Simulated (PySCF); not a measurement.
```xyz
15
charge 0, multiplicity 2
O    -2.6602   -0.2508   -0.5845
C    -1.7113    0.2928    0.0886
C    -0.6716   -0.6648    0.8515
C     0.4279    0.2878    0.3896
Si    1.9784   -0.5140   -0.3761
F     1.4779   -1.5413   -1.5026
C    -0.5126    1.0051   -0.5968
H    -2.0962    0.9381    0.9075
H    -0.6817   -1.6285    0.3496
H    -0.8014   -0.7986    1.9219
H     0.7062    0.9632    1.2011
H     2.7698    0.4809   -1.0816
H     2.6828   -1.3281    0.6015
H    -0.4921    2.0921   -0.5624
H    -0.4204    0.6742   -1.6293
```

Describe the molecule in this file.

The molecule is C₄H₈FOSi. SMILES: `[O][C@H]1C[C@@H]([SiH2]F)C1`. Independent rings (smallest set): 1 of 4 members. Among its groups: Si–H bond. It is an open-shell species. Coordination, clear cases only: 1 Si tetrahedral.

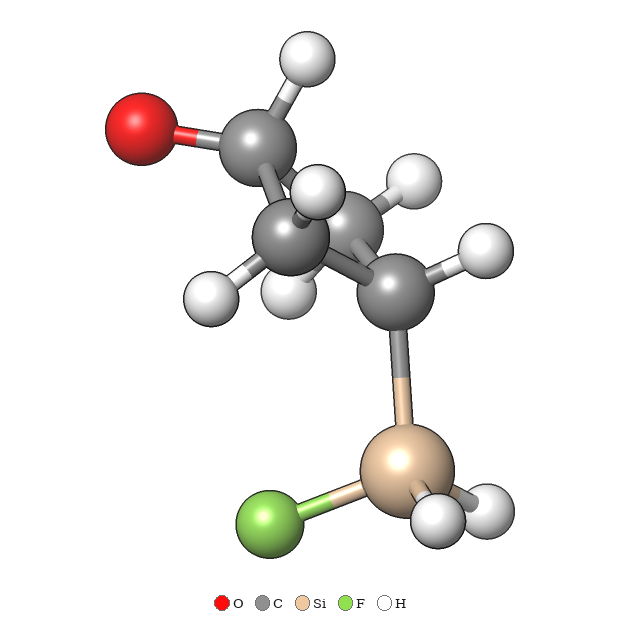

Source: calculation with PySCF.

Time and hardware: the PySCF run behind this (15 atoms in its input) needed 77 s of wall time on one thread of Arm Neoverse V1, with a peak memory of 0.98 GiB. The host was shared with other jobs, which can slow a run.
